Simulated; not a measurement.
Geometry relaxation, with input and output: Si4NH12Cl (part 3 of 3)

Si4NH12Cl; RKS PBE0-D4/def2-SVP. The input holds or restrains some coordinates.

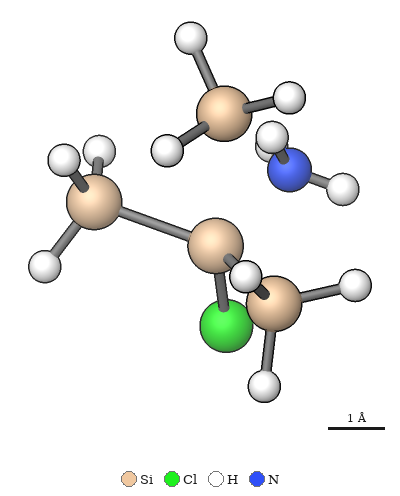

*The geometry at step 26 of the log (ball-and-stick view, seen at a tilt).*

Trajectory as extended XYZ, continued:
```
18
Properties=species:S:1:pos:R:3:forces:R:3 step=21 energy=-45684.30785
Si   -0.8952    0.3978   -0.0535   -0.1937  -1.7894  -0.2799
Si    1.8750   -0.8374    0.1411    0.5470   0.1759   0.1044
Si   -0.0329    1.3561   -2.0010   -0.0206   0.0243  -0.0595
Si   -0.4639    0.7565    2.2119    0.0212  -0.0074   0.0113
Cl   -2.9643    0.8710   -0.2528   -0.0058   0.0023  -0.0048
H     0.1213   -1.5562   -0.1526   -1.1026  -0.2462  -0.1928
N    -1.0940   -1.6345   -0.3469    0.7840   1.8495   0.3823
H     2.6467   -1.4153   -1.0242   -0.0213   0.0014   0.0071
H     2.4056   -1.5603    1.3595   -0.0210   0.0107  -0.0264
H     2.4305    0.5614    0.2776   -0.0176  -0.0163  -0.0018
H    -0.4862    2.7826   -2.0611    0.0148  -0.0651   0.0000
H     1.4488    1.2723   -2.1420   -0.0438   0.0081   0.0145
H    -0.6964    0.5880   -3.1066    0.0380   0.0339   0.0455
H    -1.3677    1.8342    2.7180   -0.0038   0.0029  -0.0005
H     0.9591    1.1095    2.4742   -0.0106  -0.0035  -0.0008
H    -0.8139   -0.5306    2.8910    0.0003   0.0053  -0.0021
H    -1.4000   -1.8937   -1.2869    0.0204   0.0148  -0.0041
H    -1.6728   -2.1012    0.3543    0.0150  -0.0014   0.0077
18
Properties=species:S:1:pos:R:3:forces:R:3 step=22 energy=-45684.30944
Si   -0.8933    0.4007   -0.0509   -0.2191  -1.7858  -0.2582
Si    1.8751   -0.8407    0.1304    0.5215   0.1880   0.0898
Si   -0.0309    1.3581   -1.9981   -0.0018   0.0064  -0.0428
Si   -0.4638    0.7586    2.2157    0.0114   0.0083  -0.0040
Cl   -2.9625    0.8791   -0.2500    0.0027  -0.0064  -0.0021
H     0.1177   -1.5561   -0.1492   -1.1244  -0.2422  -0.1841
N    -1.0983   -1.6315   -0.3405    0.8114   1.8254   0.3428
H     2.6357   -1.4036   -1.0484   -0.0121   0.0036   0.0004
H     2.4074   -1.5868    1.3320   -0.0103   0.0004  -0.0043
H     2.4337    0.5541    0.2891   -0.0097  -0.0180  -0.0041
H    -0.5271    2.7675   -2.0908    0.0127  -0.0509   0.0003
H     1.4553    1.3170   -2.1042   -0.0419   0.0118   0.0033
H    -0.6471    0.5507   -3.1020    0.0312   0.0313   0.0351
H    -1.3618    1.8453    2.7136    0.0009  -0.0026   0.0034
H     0.9605    1.1034    2.4785   -0.0014  -0.0012   0.0047
H    -0.8233   -0.5224    2.9008   -0.0012  -0.0001  -0.0056
H    -1.3979   -1.8917   -1.2825    0.0183   0.0232   0.0068
H    -1.6793   -2.1017    0.3565    0.0117   0.0088   0.0185
18
Properties=species:S:1:pos:R:3:forces:R:3 step=23 energy=-45684.31072
Si   -0.8906    0.4056   -0.0478   -0.2387  -1.7669  -0.2190
Si    1.8730   -0.8481    0.1201    0.4956   0.2065   0.0580
Si   -0.0256    1.3609   -1.9939    0.0184   0.0145  -0.0893
Si   -0.4608    0.7666    2.2193   -0.0066   0.0081  -0.0164
Cl   -2.9609    0.8879   -0.2458    0.0190  -0.0158   0.0004
H     0.1111   -1.5574   -0.1462   -1.1791  -0.2333  -0.1540
N    -1.1064   -1.6265   -0.3303    0.8766   1.7983   0.2828
H     2.6106   -1.3874   -1.0832    0.0046   0.0011  -0.0021
H     2.4080   -1.6326    1.2940   -0.0022  -0.0088   0.0116
H     2.4448    0.5366    0.3101   -0.0026  -0.0180  -0.0050
H    -0.6065    2.7354   -2.1416    0.0379  -0.0862   0.0036
H     1.4663    1.4116   -2.0528   -0.1027  -0.0001   0.0107
H    -0.5556    0.4869   -3.0958    0.0469   0.0637   0.0690
H    -1.3489    1.8620    2.7171    0.0052  -0.0091  -0.0032
H     0.9659    1.0955    2.4870    0.0083   0.0018   0.0042
H    -0.8354   -0.5111    2.9018   -0.0011  -0.0050   0.0025
H    -1.3997   -1.8857   -1.2748    0.0067   0.0261   0.0221
H    -1.6895   -2.1002    0.3626    0.0139   0.0231   0.0243
18
Properties=species:S:1:pos:R:3:forces:R:3 step=24 energy=-45684.31166
Si   -0.8917    0.4063   -0.0460   -0.2409  -1.7761  -0.2469
Si    1.8724   -0.8474    0.1138    0.5004   0.1966   0.0717
Si   -0.0278    1.3611   -1.9929    0.0359   0.0184  -0.0714
Si   -0.4601    0.7656    2.2205    0.0017   0.0115  -0.0102
Cl   -2.9623    0.8849   -0.2437    0.0041  -0.0102   0.0059
H     0.1096   -1.5572   -0.1454   -1.1892  -0.2296  -0.1767
N    -1.1079   -1.6256   -0.3293    0.8890   1.8068   0.3162
H     2.6134   -1.3901   -1.0861   -0.0040  -0.0012  -0.0008
H     2.3990   -1.6335    1.2909    0.0021  -0.0055   0.0062
H     2.4502    0.5343    0.3042   -0.0048  -0.0123   0.0012
H    -0.6138    2.7305   -2.1537    0.0220  -0.0656   0.0093
H     1.4627    1.4225   -2.0339   -0.0715   0.0040   0.0010
H    -0.5356    0.4831   -3.1000    0.0291   0.0406   0.0624
H    -1.3488    1.8604    2.7179    0.0047  -0.0064  -0.0007
H     0.9669    1.0964    2.4850    0.0053   0.0016   0.0050
H    -0.8321   -0.5115    2.9059   -0.0006  -0.0039  -0.0039
H    -1.4039   -1.8829   -1.2733    0.0066   0.0159   0.0163
H    -1.6904   -2.0968    0.3657    0.0101   0.0156   0.0153
18
Properties=species:S:1:pos:R:3:forces:R:3 step=25 energy=-45684.31273
Si   -0.8970    0.4108   -0.0491   -0.2236  -1.7726  -0.2115
Si    1.8658   -0.8457    0.1122    0.5031   0.1728   0.0687
Si   -0.0196    1.3599   -1.9931   -0.0257  -0.0022  -0.0029
Si   -0.4484    0.7676    2.2136   -0.0144  -0.0030   0.0009
Cl   -2.9722    0.8754   -0.2126    0.0015   0.0169  -0.0234
H     0.1008   -1.5451   -0.1602   -1.1843  -0.2629  -0.1924
N    -1.1174   -1.6201   -0.3369    0.9553   1.8627   0.3679
H     2.6082   -1.3946   -1.0841   -0.0033  -0.0004  -0.0011
H     2.3773   -1.6411    1.2904   -0.0045  -0.0018  -0.0001
H     2.4580    0.5279    0.3101   -0.0042  -0.0022  -0.0007
H    -0.6450    2.7036   -2.1812   -0.0053   0.0058  -0.0127
H     1.4643    1.4708   -2.0067    0.0043  -0.0018   0.0155
H    -0.4762    0.4523   -3.0920    0.0028  -0.0019  -0.0081
H    -1.3466    1.8504    2.7189    0.0062   0.0066   0.0060
H     0.9761    1.1057    2.4845   -0.0025  -0.0012  -0.0101
H    -0.8138   -0.5165    2.8895    0.0032  -0.0054   0.0066
H    -1.4294   -1.8738   -1.2758   -0.0041  -0.0101   0.0040
H    -1.6849   -2.0875    0.3724   -0.0044   0.0007  -0.0067
18
Properties=species:S:1:pos:R:3:forces:R:3 step=26 energy=-45684.31405
Si   -0.8985    0.4135   -0.0467   -0.2289  -1.7639  -0.2323
Si    1.8633   -0.8460    0.1079    0.5024   0.1633   0.0691
Si   -0.0217    1.3622   -1.9911    0.0054  -0.0096  -0.0089
Si   -0.4475    0.7688    2.2154    0.0095  -0.0046   0.0038
Cl   -2.9733    0.8791   -0.2135   -0.0113   0.0086  -0.0137
H     0.1000   -1.5483   -0.1678   -1.2368  -0.2343  -0.1756
N    -1.1196   -1.6170   -0.3370    0.9801   1.8570   0.3684
H     2.5993   -1.3914   -1.0940    0.0041   0.0028   0.0024
H     2.3679   -1.6565    1.2795   -0.0034   0.0056  -0.0076
H     2.4634    0.5219    0.3179    0.0009  -0.0036  -0.0025
H    -0.6790    2.6864   -2.2164    0.0060  -0.0179  -0.0031
H     1.4601    1.5115   -1.9656   -0.0200   0.0049  -0.0055
H    -0.4271    0.4240   -3.0867    0.0125   0.0176   0.0158
H    -1.3361    1.8552    2.7298   -0.0006   0.0030  -0.0007
H     0.9808    1.1020    2.4725   -0.0052   0.0009   0.0018
H    -0.8097   -0.5150    2.8942    0.0009  -0.0005   0.0019
H    -1.4379   -1.8680   -1.2743   -0.0144  -0.0173   0.0003
H    -1.6845   -2.0824    0.3758   -0.0013  -0.0119  -0.0137
18
Properties=species:S:1:pos:R:3:forces:R:3 step=27 energy=-45684.31453
Si   -0.9013    0.4170   -0.0404   -0.2338  -1.7541  -0.2826
Si    1.8594   -0.8472    0.0928    0.5126   0.1522   0.0930
Si   -0.0181    1.3621   -1.9839    0.0222   0.0057  -0.0652
Si   -0.4445    0.7698    2.2208    0.0113  -0.0040   0.0109
Cl   -2.9759    0.8845   -0.2106   -0.0044   0.0031   0.0018
H     0.0949   -1.5486   -0.1774   -1.2759  -0.2174  -0.1816
N    -1.1262   -1.6121   -0.3371    1.0112   1.8439   0.3869
H     2.5983   -1.3911   -1.1080   -0.0031   0.0050   0.0010
H     2.3506   -1.6711    1.2615    0.0013   0.0090  -0.0111
H     2.4704    0.5131    0.3174    0.0011  -0.0016  -0.0011
H    -0.7217    2.6568   -2.2562    0.0347  -0.0619   0.0102
H     1.4588    1.5712   -1.9252   -0.0769  -0.0040  -0.0056
H    -0.3576    0.3865   -3.0743    0.0235   0.0564   0.0655
H    -1.3291    1.8589    2.7366   -0.0024  -0.0018  -0.0016
H     0.9849    1.1023    2.4729   -0.0037  -0.0016  -0.0009
H    -0.8051   -0.5131    2.9025    0.0005   0.0043  -0.0013
H    -1.4537   -1.8602   -1.2721   -0.0172  -0.0156   0.0012
H    -1.6842   -2.0788    0.3803   -0.0012  -0.0176  -0.0195
18
Properties=species:S:1:pos:R:3:forces:R:3 step=28 energy=-45684.31506
Si   -0.9025    0.4180   -0.0409   -0.2445  -1.7577  -0.2648
Si    1.8573   -0.8479    0.0967    0.5175   0.1577   0.0753
Si   -0.0178    1.3616   -1.9843    0.0232   0.0041  -0.0493
Si   -0.4419    0.7686    2.2200    0.0059  -0.0002   0.0075
Cl   -2.9773    0.8852   -0.2065   -0.0049   0.0068  -0.0017
H     0.0927   -1.5455   -0.1825   -1.2710  -0.2289  -0.1702
N    -1.1288   -1.6107   -0.3391    1.0163   1.8450   0.3758
H     2.5931   -1.3904   -1.1065    0.0006   0.0005   0.0008
H     2.3524   -1.6718    1.2636   -0.0057   0.0071  -0.0100
H     2.4701    0.5119    0.3189   -0.0005   0.0003   0.0002
H    -0.7255    2.6505   -2.2652    0.0175  -0.0403   0.0104
H     1.4557    1.5810   -1.9189   -0.0472  -0.0037  -0.0013
H    -0.3441    0.3827   -3.0733    0.0137   0.0339   0.0452
H    -1.3278    1.8560    2.7370   -0.0014   0.0012   0.0022
H     0.9874    1.1028    2.4700   -0.0041  -0.0003   0.0000
H    -0.8001   -0.5145    2.9025    0.0004   0.0022  -0.0036
H    -1.4611   -1.8584   -1.2725   -0.0157  -0.0152   0.0033
H    -1.6818   -2.0792    0.3810   -0.0001  -0.0127  -0.0197
18
Properties=species:S:1:pos:R:3:forces:R:3 step=29 energy=-45684.31563
Si   -0.9049    0.4202   -0.0397   -0.2494  -1.7466  -0.2607
Si    1.8545   -0.8470    0.0918    0.5142   0.1625   0.0777
Si   -0.0133    1.3589   -1.9822    0.0000  -0.0026  -0.0020
Si   -0.4399    0.7697    2.2209   -0.0004  -0.0074  -0.0001
Cl   -2.9795    0.8901   -0.1994   -0.0015   0.0053  -0.0046
H     0.0890   -1.5411   -0.1903   -1.2674  -0.2351  -0.1746
N    -1.1330   -1.6077   -0.3417    1.0142   1.8329   0.3753
H     2.5913   -1.3912   -1.1100    0.0007  -0.0008  -0.0002
H     2.3452   -1.6710    1.2598   -0.0017   0.0006  -0.0050
H     2.4702    0.5114    0.3150   -0.0003  -0.0006   0.0007
H    -0.7357    2.6332   -2.2790   -0.0028  -0.0015  -0.0040
H     1.4534    1.6006   -1.9027   -0.0018   0.0006   0.0023
H    -0.3138    0.3675   -3.0629    0.0024   0.0016   0.0014
H    -1.3269    1.8536    2.7434    0.0005   0.0019  -0.0008
H     0.9894    1.1050    2.4684   -0.0011   0.0001   0.0010
H    -0.7953   -0.5161    2.8995    0.0020   0.0003   0.0031
H    -1.4732   -1.8551   -1.2726   -0.0077  -0.0083   0.0078
H    -1.6776   -2.0810    0.3817    0.0003  -0.0028  -0.0171
18
Properties=species:S:1:pos:R:3:forces:R:3 step=30 energy=-45684.31606
Si   -0.9083    0.4247   -0.0373   -0.2604  -1.7436  -0.2588
Si    1.8498   -0.8464    0.0855    0.5199   0.1605   0.0716
Si   -0.0091    1.3572   -1.9791   -0.0019  -0.0022  -0.0060
Si   -0.4358    0.7686    2.2231   -0.0071   0.0010  -0.0019
Cl   -2.9824    0.8988   -0.1926    0.0049   0.0001  -0.0009
H     0.0839   -1.5373   -0.2024   -1.2855  -0.2302  -0.1684
N    -1.1394   -1.6022   -0.3441    1.0184   1.8100   0.3622
H     2.5839   -1.3885   -1.1188    0.0033   0.0001  -0.0014
H     2.3356   -1.6801    1.2482   -0.0013  -0.0017   0.0009
H     2.4733    0.5070    0.3172   -0.0005  -0.0021  -0.0004
H    -0.7637    2.6044   -2.3129    0.0082  -0.0115  -0.0021
H     1.4482    1.6444   -1.8702   -0.0128  -0.0008  -0.0017
H    -0.2567    0.3384   -3.0485    0.0058   0.0124   0.0068
H    -1.3222    1.8517    2.7482    0.0011   0.0014   0.0026
H     0.9936    1.1057    2.4666    0.0018   0.0007  -0.0009
H    -0.7868   -0.5170    2.9042   -0.0001  -0.0019  -0.0016
H    -1.4914   -1.8485   -1.2712    0.0019  -0.0004   0.0155
H    -1.6729   -2.0808    0.3841    0.0043   0.0082  -0.0154
18
Properties=species:S:1:pos:R:3:forces:R:3 step=31 energy=-45684.31612
Si   -0.9127    0.4296   -0.0325   -0.2800  -1.7382  -0.2829
Si    1.8444   -0.8451    0.0741    0.5308   0.1610   0.0791
Si   -0.0054    1.3530   -1.9752    0.0185   0.0119  -0.0372
Si   -0.4332    0.7683    2.2275    0.0014   0.0041  -0.0051
Cl   -2.9859    0.9084   -0.1808    0.0032  -0.0038   0.0036
H     0.0775   -1.5329   -0.2145   -1.3043  -0.2240  -0.1754
N    -1.1472   -1.5959   -0.3457    1.0181   1.7812   0.3641
H     2.5807   -1.3852   -1.1298   -0.0028  -0.0006  -0.0025
H     2.3213   -1.6879    1.2336    0.0023  -0.0046   0.0060
H     2.4763    0.5026    0.3156   -0.0024  -0.0036   0.0011
H    -0.7898    2.5689   -2.3581    0.0171  -0.0283   0.0132
H     1.4387    1.6925   -1.8295   -0.0320  -0.0037  -0.0062
H    -0.1850    0.3089   -3.0359    0.0029   0.0242   0.0349
H    -1.3174    1.8491    2.7613    0.0006  -0.0019  -0.0024
H     0.9973    1.1067    2.4626    0.0031   0.0003   0.0029
H    -0.7779   -0.5199    2.9066   -0.0012  -0.0023  -0.0019
H    -1.5138   -1.8413   -1.2678    0.0160   0.0099   0.0251
H    -1.6679   -2.0798    0.3885    0.0085   0.0186  -0.0165
```

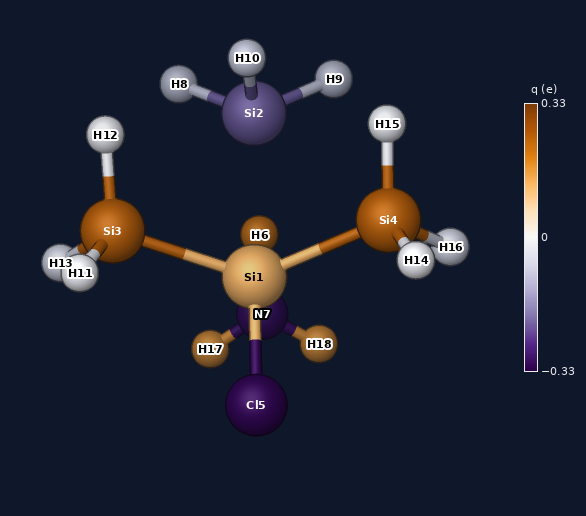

*Mulliken charges, as the colour of each atom (ball-and-stick view, seen at a tilt; atoms are numbered from 1 in the order of the input).*

By element: Si −0.21 to +0.25, Cl −0.32, H −0.06 to +0.22 and N −0.31 e.

This output came from the following input.

Input file:
```yaml
crystal:
  periodic: [false, false, false]
  atoms:
    - {symbol: Si, position_ang: [-0.645600, 0.133400, -0.002600]}
    - {symbol: Si, position_ang: [1.734100, -1.570400, 0.817100]}
    - {symbol: Si, position_ang: [-0.835100, 1.595000, -1.825500]}
    - {symbol: Si, position_ang: [-0.086700, 1.360200, 1.951300]}
    - {symbol: Cl, position_ang: [-2.585800, -0.482400, 0.580400]}
    - {symbol: H, position_ang: [0.419600, -1.843700, -0.552500]}
    - {symbol: N, position_ang: [-0.551200, -1.515600, -1.238600]}
    - {symbol: H, position_ang: [2.430200, -2.825500, 0.467700]}
    - {symbol: H, position_ang: [1.473600, -1.677900, 2.254400]}
    - {symbol: H, position_ang: [2.735300, -0.516500, 0.615200]}
    - {symbol: H, position_ang: [-0.910200, 2.998100, -1.410400]}
    - {symbol: H, position_ang: [0.367100, 1.467500, -2.662700]}
    - {symbol: H, position_ang: [-1.963600, 1.373200, -2.740300]}
    - {symbol: H, position_ang: [-0.961800, 2.527100, 2.129700]}
    - {symbol: H, position_ang: [1.277100, 1.876700, 1.825500]}
    - {symbol: H, position_ang: [-0.179000, 0.600900, 3.199100]}
    - {symbol: H, position_ang: [-0.365700, -1.359300, -2.228000]}
    - {symbol: H, position_ang: [-1.352400, -2.140700, -1.179900]}
basis:
  gaussian: {orbitals: def2-SVP}
hamiltonian: {xc: pbe0, dispersion: d4}
relax: {f_tol: 0.04, max_steps: 150, escape_saddle: false, constraints: [{distance: [0, 6]}, {distance: [1, 5]}, {distance: [0, 1]}, {distance: [5, 6]}]}
```

Launched with:
```bash
dft run in.yaml --threads 4 --pin off --events-out ev --progress --plain --max-ram 66560MiB --backend cuda --devices 0, --max-vram 37GiB
```

Summary:

- outcome: converged under the restraints of the input
- total energy: −45684.3162 eV
- mean-field energy: −45683.7697 eV
- dispersion energy: −0.5465 eV
- SCF solution under orbital rotations: stable
- largest force (length of the vector) at the end, held atoms and coordinates included: 2.084 eV/Å
- dipole moment: 2.82 D
- hardware: 4 CPU threads and a GPU, shared host
- wall time: 64 s (CPU time 93 s)
- peak memory: 0.95 GiB

Hardware: one NVIDIA H100 GPU, with 4 threads of AMD EPYC 7R13. The machine and GPU were shared with other jobs. The program was a development build.
